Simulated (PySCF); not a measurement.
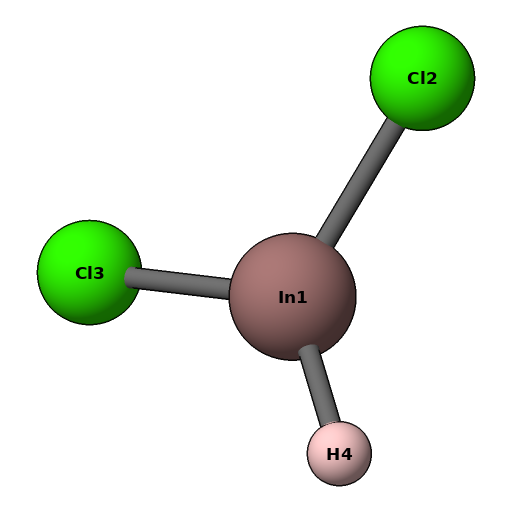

Computed geometry: PBE0-D3(BJ)/def2-SVP optimisation. No frequency run is at hand to confirm it as a minimum. Method: GIAO KT2/pcSseg-1 (def2-TZVP on In) NMR shielding, non-relativistic, gas phase, but for def2 core potentials on In (PySCF 2.14.0). Principal shieldings σ11 ≤ σ22 ≤ σ33, span Ω = σ33 − σ11, skew κ = 3(σiso − σ22)/Ω.

Give the shielding tensors of the Cl atoms.

```json
{"atom": "Cl2, Cl3", "σ11": "542.4", "σ22": "865.0", "σ33": "986.7", "σiso": "798.0", "Ω": "444.3", "κ": "−0.45"}
```

Shieldings and span in ppm.

Cost: the KT2/pcSseg-1 In:def2-TZVP NMR shielding run behind this (4 atoms in its input) took 6.3 s on one thread (processor not recorded).
